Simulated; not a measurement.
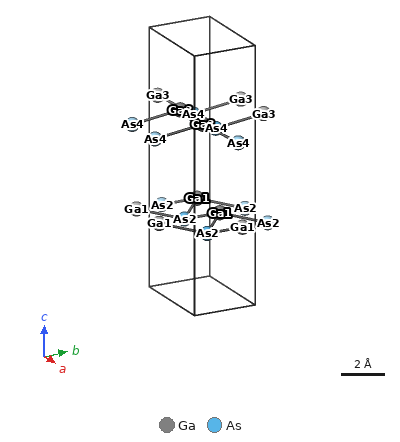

**Figure 1.** The structure (ball-and-stick view of the 2 × 1 repeat of the cell, with the vacuum cut short, seen slightly off an axis; neighbours outside the cell are drawn fainter; atoms are numbered from 1 in the order of the input). An atom can appear more than once, as a periodic image. Near neighbours in the periodic cell (some may lie outside the picture): Ga has 3 As at 2.40 Å; As has 3 Ga at 2.40 Å.

## Single-point calculation, with input and output: GaAs

The run: single-point calculation of GaAs (slab, 4 atoms in the cell). Method and program: DFT PBE+D3(BJ), scalar-relativistic, plane waves, PAW, PAW set soft_1, no spin polarisation.

Figures and captions count atoms from 1; the log counts them from 0 in places.

Input file:
```yaml
crystal:
  lattice:
    - [4.0241507464, 0.0, 0.0]
    - [-2.0120753732, 3.4850167751, 0.0]
    - [0.0, 0.0, 18.675206461]
  atoms:
    - { symbol: Ga, position: [0.3333333333, 0.6666666667, 0.2724255414] }
    - { symbol: As, position: [0.6666666667, 0.3333333333, 0.2409611915] }
    - { symbol: Ga, position: [0.7777777778, 0.2222222222, 0.5255741874] }
    - { symbol: As, position: [0.4444444444, 0.5555555556, 0.4941098375] }
basis:
  ecutwfc: 420
kpoints:
  mp_grid: { grid: [9, 9, 1] }
hamiltonian:
  xc: pbe
  pseudopotentials: { kind: paw, paw: { folder: soft_1 } }
  dispersion: d3bj
scf:
  occupations: { method: gaussian, width: 0.05 }
output:
  forces: true
  eigenvalues: true
  write_density: true
  write_potential: true
  elf: true
  volumetric_format: npy
efield:
  axis: 3
  dipole_correction: true
  ramp_width: 0.04
```

Launched with:
```bash
dft run input.yaml --threads 1 --pin off --max-ram 3072MiB --backend cpu --events-out ev --progress --plain --runs-dir out
```

The program's output:
```
Engine: dft, aarch64-unknown-linux-gnu
Pseudopotentials: kind: paw
Pseudopotential: Ga, paw, valence charge 13, recommended cutoff 420 eV (normal), [file]
Pseudopotential: As, paw, valence charge 15, recommended cutoff 420 eV (normal), [file]
Functional definition: PBE
  parameter kappa = 0.804
  parameter beta = 0.06672455060314922
  exchange = pbe_x(kappa = kappa, mu = beta*pi^2/3)
  correlation = pbe_c(beta = beta)
Crystal: 4 atoms, lattice volume = 261.905 Å³
Basis set: ecut = 420 eV, 5151 PW (Γ), exchange–correlation on 54×54×250 points (8 copies of the dense FFT grid, shifted against one another)
Bands: 34, of which v1, the nominal top of the filled ones, is band 28 counted from 1 (27 counted from 0)
Symmetry: 2 space group operations
Space group: Cm (ITA 8), of the structure as read, at distance tolerance 6.4e-5 Å
k-points: 25 of 81 (time reversal used)
Non-local potential: Ga, projectors of the file, l = 0: 2, l = 1: 2, l = 2: 3, l = 3: 1
Non-local potential: As, projectors of the file, l = 0: 2, l = 1: 2, l = 2: 3, l = 3: 1
PAW form: soft (Blöchl's): semilocal exchange-correlation on the pseudo side does not see the compensation charge
PAW one-centre angular grid: Ga, 590 points (default); XC on 64 Gauss nodes
PAW one-centre angular grid: As, 590 points (default); XC on 64 Gauss nodes
Initial density: superposition of atomic densities (neutral atoms: chi_scale 0, normalization atom)
Initial wavefunctions: pseudopotential atomic-orbital guess
Functional: x = pbe(κ = 0.804, μ = 0.2195149727645171), c = pbe(β = 0.06672455060314922)
SCF iter   1: F=—  HF=-17279.387712 eV  |F-HF|=—  |Δ(HF+E_count)|=         —  Δρ=2.33e-2  dr2=2.28e0  ethr=3.10e-3  p=-0.000 e·Å  D=-5.71e-6 V/Å  ΔV_dip=0.00 eV  dr2_dipole=2.14e-1  V_vac-E_F(+/−)=5.95/5.95 eV  ⟨swp⟩=6.6  Hψ=3794  notcnv=0
efield: sawtooth ramp at fractional position 0.8633 (placed from the atoms, in the widest stretch of the axis that holds none; the zero of the levels goes with the place), width 0.0400; the density the first Hamiltonian is built on has a dipole p = -0.000 e·Å; the dipole correction subtracts the counter field D = -5.71e-6 V/Å, which shifts the + side's vacuum level by +0.00 eV against the − side's; the planar-averaged density in the ramp window peaks in size at 2.7e-6 e/Å³
preconditioner: auto → Resta (q_TF=auto, 2.110 Å⁻¹)  ε∞=2.0  [insulator: Δε(μ)=1.235 eV  Ē_g=13.649 eV  σ=0.050 eV  W_gap=1.00  n_scr=54 (ndim 8)  ℏωp=13.8 eV  f_vac=0.526  D(μ)=0.00/eV (n_scr^D=0)  ε∞_Penn≈2.0  vacuum switching on, ρ_ref=1.4e-2 e/Å³]
SCF iter   2: F=—  HF=-17278.927794 eV  |F-HF|=—  |Δ(HF+E_count)|=   4.60e-1  Δρ=1.16e-2  dr2=5.52e-1  ethr=3.10e-3  p=0.222 e·Å  D=1.53e-1 V/Å  ΔV_dip=-2.86 eV  dr2_dipole=1.73e-1  V_vac-E_F(+/−)=3.51/6.37 eV  ⟨swp⟩=3.8  Hψ=1637  notcnv=0  defer=41
preconditioner: auto → LDOS  [insulator: Δε(μ)=0.268 eV  Ē_g=13.896 eV  σ=0.050 eV  W_gap=0.50  n_scr=54 (ndim 8)  ℏωp=13.8 eV  f_vac=0.541  D(μ)=0.56/eV (n_scr^D=2)  ε∞_Penn≈2.0  β→1.0]
SCF iter   3: F=—  HF=-17278.829674 eV  |F-HF|=—  |Δ(HF+E_count)|=   9.81e-2  Δρ=3.43e-3  dr2=4.84e-2  ethr=9.87e-4  p=0.135 e·Å  D=9.30e-2 V/Å  ΔV_dip=-1.74 eV  dr2_dipole=1.21e-3  V_vac-E_F(+/−)=3.88/5.61 eV  ⟨swp⟩=4.0  Hψ=1955  notcnv=0  defer=39
SCF iter   4: F=—  HF=-17278.829443 eV  |F-HF|=—  |Δ(HF+E_count)|=   2.31e-4  Δρ=1.98e-3  dr2=3.77e-2  ethr=8.64e-5  p=0.141 e·Å  D=9.71e-2 V/Å  ΔV_dip=-1.81 eV  dr2_dipole=1.52e-3  V_vac-E_F(+/−)=3.62/5.43 eV  ⟨swp⟩=3.3  Hψ=1730  notcnv=0  defer=39
SCF iter   5: F=—  HF=-17278.823832 eV  |F-HF|=—  |Δ(HF+E_count)|=   5.61e-3  Δρ=1.00e-3  dr2=4.70e-3  ethr=6.73e-5  p=0.132 e·Å  D=9.15e-2 V/Å  ΔV_dip=-1.71 eV  dr2_dipole=3.62e-4  V_vac-E_F(+/−)=3.77/5.48 eV  ⟨swp⟩=2.6  Hψ=1072  notcnv=0  defer=39
SCF iter   6: F=—  HF=-17278.822638 eV  |F-HF|=—  |Δ(HF+E_count)|=   1.19e-3  Δρ=3.42e-4  dr2=7.33e-4  ethr=8.40e-6  p=0.132 e·Å  D=9.11e-2 V/Å  ΔV_dip=-1.70 eV  dr2_dipole=1.70e-4  V_vac-E_F(+/−)=3.73/5.44 eV  ⟨swp⟩=3.0  Hψ=1261  notcnv=0  defer=39
SCF iter   7: F=—  HF=-17278.822474 eV  |F-HF|=—  |Δ(HF+E_count)|=   1.64e-4  Δρ=1.49e-4  dr2=6.68e-5  ethr=1.31e-6  p=0.129 e·Å  D=8.93e-2 V/Å  ΔV_dip=-1.67 eV  dr2_dipole=1.11e-5  V_vac-E_F(+/−)=3.74/5.40 eV  ⟨swp⟩=3.0  Hψ=1511  notcnv=0  defer=39
SCF iter   8: F=—  HF=-17278.822415 eV  |F-HF|=—  |Δ(HF+E_count)|=   5.90e-5  Δρ=2.09e-5  dr2=4.79e-6  ethr=1.19e-7  p=0.129 e·Å  D=8.89e-2 V/Å  ΔV_dip=-1.66 eV  dr2_dipole=2.32e-6  V_vac-E_F(+/−)=3.73/5.40 eV  ⟨swp⟩=2.0  Hψ=1300  notcnv=0  defer=39
SCF iter   9: F=—  HF=-17278.822414 eV  |F-HF|=—  |Δ(HF+E_count)|=   8.72e-7  Δρ=5.73e-6  dr2=1.18e-7  ethr=8.55e-9  p=0.128 e·Å  D=8.86e-2 V/Å  ΔV_dip=-1.65 eV  dr2_dipole=3.63e-10  V_vac-E_F(+/−)=3.74/5.39 eV  ⟨swp⟩=2.3  Hψ=1049  notcnv=0  defer=39
SCF iter  10: F=-17278.822414 eV  HF=-17278.822414 eV  |F-HF|=4.37e-9  |Δ(HF+E_count)|=   1.83e-8  Δρ=2.16e-6  dr2=1.28e-8  ethr=1.79e-10  p=0.128 e·Å  D=8.86e-2 V/Å  ΔV_dip=-1.65 eV  dr2_dipole=3.49e-11  V_vac-E_F(+/−)=3.74/5.39 eV  ⟨swp⟩=18.3  Hψ=6945  notcnv=0
SCF 1 converged in 10 iterations: F = -17278.822414 eV  dr2 = 1.28e-8
  greatest PAW one-centre occupation: 0.999 electrons in one spin orbital (limit 2), on the As atom at site 3 (counted from 0), in its partial waves of l = 2
```

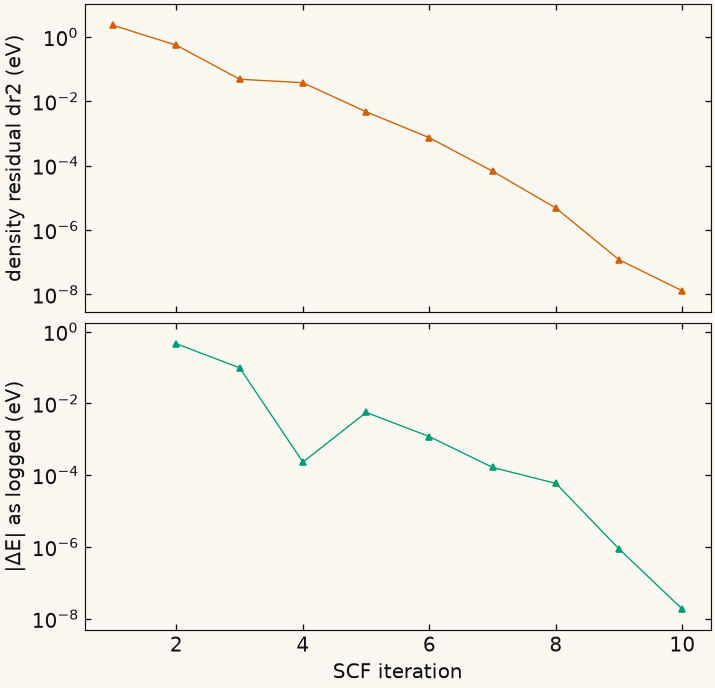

**Figure 2.** Convergence of the self-consistent field: density residual dr2 and size of the energy change against the SCF iteration. The residual falls at every step.

```
WARN: The output density's exchange-correlation potential varies sharply where the density is thin. Do not read a vacuum level from v_tot or v_xc, or from such a field of the output density. On a cell that repeats whose density bears no net charge and no dipole along the vacuum's axis use v_es (v_loc + v_h of the components); under efield.dipole_correction with no amplitude use v_es + v_field, which holds any external_charges[].barrier, or the levels of the report's work_function block, which leave it out; under a non-zero efield.amplitude the vacuum is tilted and has no level; on a cell that repeats and bears such a dipole with no correction it is tilted too, and efield.dipole_correction with no amplitude gives each side of its ramp a level where efield: is served; in a cell that repeats whose density bears a net charge (total_charge, or a fill off its count) it is curved and has none; of a slab under crystal.periodic whose density bears no net charge use v_es, which has a level on each side, short of where the two are joined; of another it falls or rises all the way out and has none; of a slab beside external_charges read slab_vacuum_level instead, which it has where they leave it neutral. The grid or the basis barely resolves most such structure, and the values can differ between equally converged runs; as a rule a tighter scf.convergence.dr2_threshold does not remove it. Where the density itself ripples (under the LDA too) a higher basis.ecutwfc lessens it. The files hold the spikes' plane waves up to the density's cutoff. Files: v_tot_of_output_density and the like, and their columns of v_z.tsv (output.write_potential); v_xc_of_output_density and the like, and their columns of v_comp_z.tsv (output.write_potential_components). Measured: with its Gaussian average of σ = 0.25 Å subtracted twice, the exchange-correlation potential is over 0.1 eV at 14 of the grid points where the equally averaged density (valence and model cores) is under 1e-3 e/Å³, and 0.209 eV at the most among them, at an averaged density of 3.6e-8 e/Å³. The input density's (outcome.potential() and, of a run that writes arrays, v_tot and v_xc) is over 0.1 eV, so measured, at 4 points of its own thin density, 0.104 eV at the most. See output.write_potential in the manual, Limitations
SCF converged after 10 iterations
Free energy (F): -17278.822414 eV
Harris-Foulkes:  -17278.822414 eV  (|F-HF|=4.37e-9)
Internal energy: -17278.822414 eV  (E = F + TS)
E sigma→0 (E₀):  -17278.822414 eV
Fermi energy:    -0.237068 eV
Dipole field:    D = 0.088606 V/Å  (p = 0.128246 e·Å, saw-weighted, corrected)
Work function:   Φ+ = 3.7371 eV   Φ− = 5.3919 eV
Levels:          The Fermi level and band energies are counted from a zero that moves with the ramp; work functions are not
--- Per-component energies (eV) ---
  E_band       = -1094.134662
  E_kinetic    = 414.959785
  E_local      = -28237.590953  (includes V_loc(G=0)·N_el)
  E_nonlocal   = -975.786235
  E_hartree    = 14494.908879
  E_xc         = -265.428293
  E_vxc        = -256.297053  (∫ρ·V_xc dr)
  E_paw        = -8004.740065  (= ΣΔE_a)
  E_vpaw       = -1029.353111  (= ΣTr[D̂ρ^β])
  E_aug_tail   = -0.000429  (compensation charges beyond the density's cutoff)
  E_efield     = 0.005682  (sawtooth field / dipole correction)
  E_vefield    = 0.115493  (∫n·V_field dr)
  E_ewald      = 5295.521492
  E_disp       = -0.672277  (pairwise vdW)
  E_smearing   = -0.000000  (= −TS)
  E_closure    = -0.000000  (closes the sum)
  Σ components = -17278.822414   (vs F -17278.822414, Δ=0.00e0)
--- Forces (eV/Å), atoms counted from 1 ---
  atom   1  Ga     0.00588605    -0.00339831     0.09875966
  atom   2  As     0.00780586    -0.00450672     0.02652822
  atom   3  Ga     0.00247431    -0.00142855    -0.03736703
  atom   4  As    -0.01616549     0.00933315    -0.08790476
  max |Σ_I F_I| component: 1.61e-5 eV/Å
--- Band table (eV; the first three rows and the last of 25) ---
  k-point 0: bands = ["-35.8094", "-35.8093", "-35.7749", "-35.7749", "-35.7717", "-34.9241", "-34.9240", "-34.8864", "-34.8863", "-34.8821", "-15.7398", "-15.6399", "-15.6398", "-15.5798", "-15.5791", "-14.8615", "-14.7621", "-14.7621", "-14.7021", "-14.7021", "-12.4298", "-11.5480", "-3.8898", "-2.8517", "-1.3875", "-1.3870", "-0.5078", "-0.5074", "-0.0441", "0.8083", "2.0711", "3.5267", "3.7712", "3.7735"]
  k-point 1: bands = ["-35.8094", "-35.8092", "-35.7749", "-35.7749", "-35.7716", "-34.9242", "-34.9239", "-34.8864", "-34.8863", "-34.8820", "-15.7361", "-15.6435", "-15.6388", "-15.5811", "-15.5764", "-14.8577", "-14.7658", "-14.7611", "-14.7038", "-14.6989", "-12.3138", "-11.4319", "-3.9483", "-3.0198", "-2.3814", "-1.6183", "-1.5424", "-0.7387", "0.9218", "1.7918", "2.2507", "3.5292", "3.6974", "4.2133"]
  k-point 2: bands = ["-35.8095", "-35.8088", "-35.7750", "-35.7749", "-35.7714", "-34.9243", "-34.9235", "-34.8865", "-34.8864", "-34.8817", "-15.7280", "-15.6518", "-15.6369", "-15.5853", "-15.5675", "-14.8498", "-14.7740", "-14.7591", "-14.7081", "-14.6901", "-11.9810", "-11.0989", "-4.8366", "-3.9707", "-2.8614", "-2.0972", "-1.8523", "-1.2180", "1.3182", "2.1263", "2.3879", "3.3856", "4.0283", "4.7689"]
  k-point 24: bands = ["-35.8097", "-35.8082", "-35.7753", "-35.7749", "-35.7709", "-34.9244", "-34.9230", "-34.8867", "-34.8864", "-34.8813", "-15.7208", "-15.6605", "-15.6352", "-15.5934", "-15.5483", "-14.8435", "-14.7820", "-14.7574", "-14.7155", "-14.6714", "-11.0676", "-10.1849", "-7.0612", "-6.1877", "-2.7757", "-1.9586", "-1.8965", "-1.0179", "0.5484", "1.3908", "1.5554", "2.4060", "4.8854", "5.7641"]
```

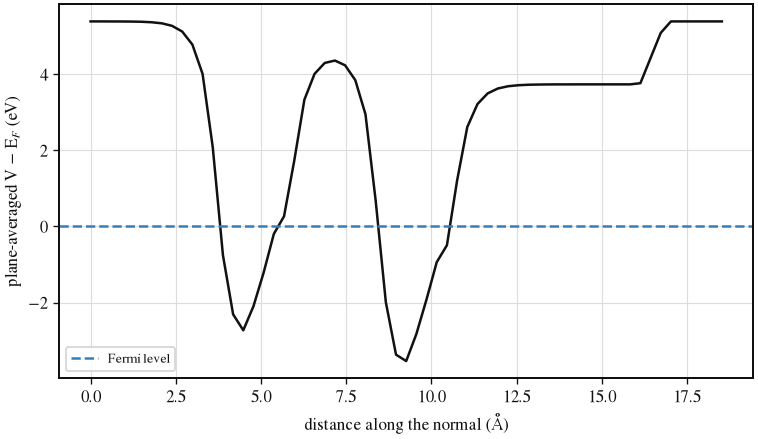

**Figure 3.** Plane average of the electrostatic potential energy of an electron across the cell, from the Fermi level. The vacuum level lies 3.74 eV above the Fermi level on the upper side and 5.39 eV on the lower.

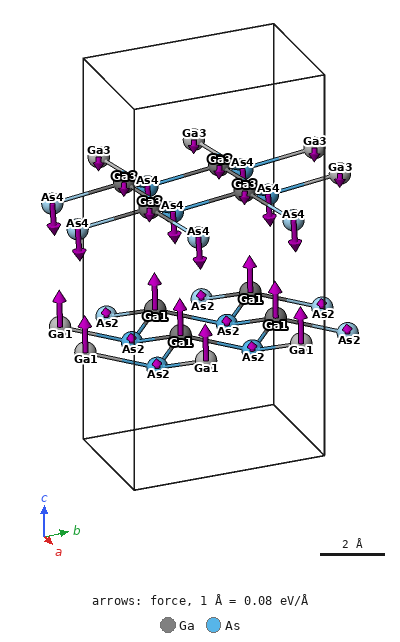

**Figure 4.** Forces on the atoms as pink arrows (ball-and-stick view of the 2 × 2 repeat of the cell, with the vacuum cut short, seen slightly off an axis; neighbours outside the cell are drawn fainter; atoms are numbered from 1 in the order of the input). The largest act on Ga1 (0.10 eV/Å); As4 (0.09 eV/Å); Ga3 (0.04 eV/Å). The geometry is not a stationary point of this energy.

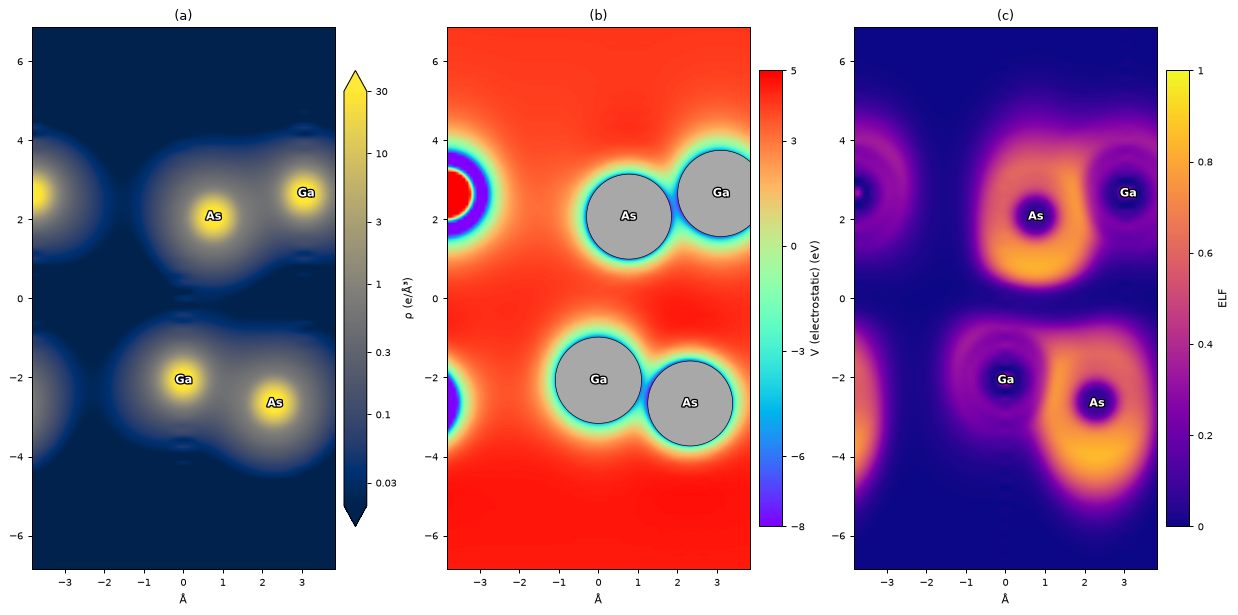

**Figure 5.** (a) valence electron density; (b) electrostatic potential (local pseudopotential plus Hartree) felt by an electron; (c) electron localisation function on the (110) plane of the calculation cell, a cut from vacuum to vacuum. Grey discs, where drawn, cover atomic cores. Atoms in the plane: Ga and As. Ga–As (2.40 Å): the density is about 0.53 e/Å³ at the midpoint; the ELF is about 0.70 at the midpoint. The density dies away to nearly zero in the vacuum. Core electrons are frozen (PAW), so the fields are smoothed inside the atomic spheres.

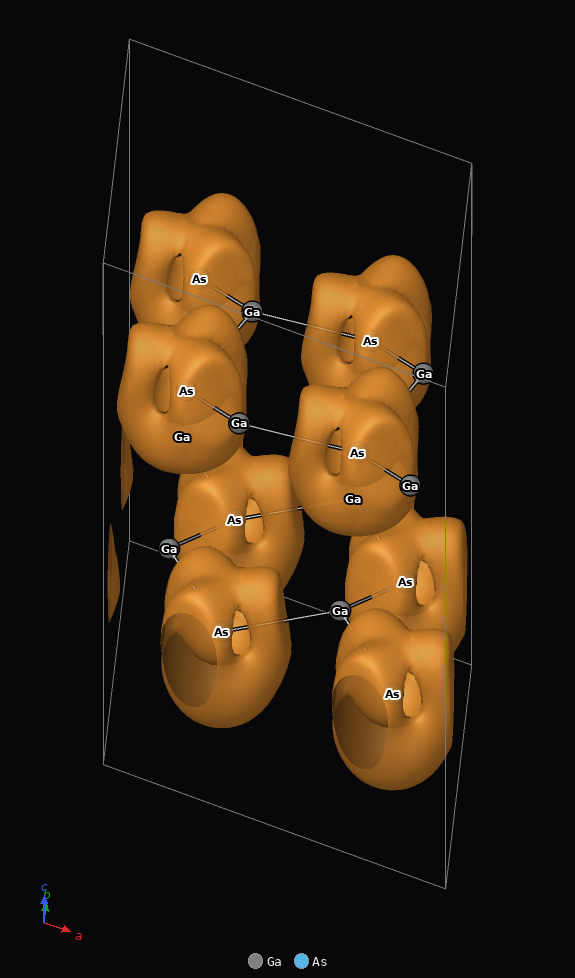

**Figure 6.** Isosurface of the ELF at 0.6 (orange), seen at an oblique angle. Only the valence region is drawn (cores and ρ < 0.01 e/Å³ removed). Sticks mark near contacts. Along the contacts the grid gives the following. Ga–As (2.40 Å): the ELF is about 0.70 at the midpoint.

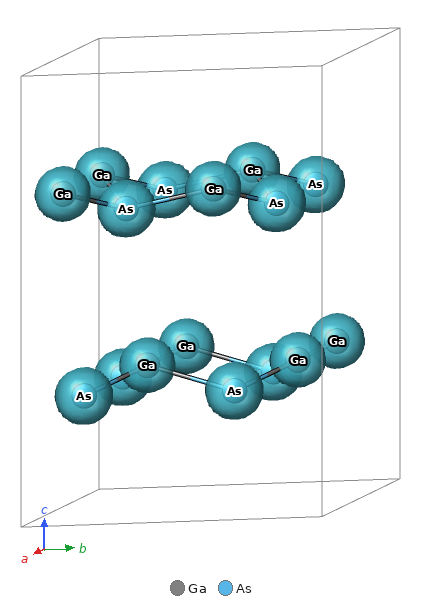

**Figure 7.** Isosurface of the valence electron density at 1 e/Å³ (cyan), seen slightly off an axis. Sticks mark near contacts. At this value the density breaks into separate islands; it holds about 70 % of the electrons treated as valence (semicore included). It is pinched off along the Ga–As (2.40 Å) contacts. On the grid the lowest density along these lines, outside the cores, is 0.51 e/Å³ (Ga–As, 2.40 Å).

Key numbers:

- outcome: converged
- electrons treated: 56
- free energy: −17278.8224 eV
- work function, top face: 3.74 eV
- work function, bottom face: 5.39 eV
- Fermi energy: −0.237 eV
- gap on the k-point mesh: 0.39 eV
- work function (upper face): 3.74 eV
- largest force (length of the vector): 0.099 eV/Å
- hardware: 1 thread of Arm Neoverse V1, 24 GiB of memory available, shared host
- wall time: 32 s
- peak memory: 0.48 GiB

Remarks:

The program warns: the exchange-correlation potential is rough where the density is thin.
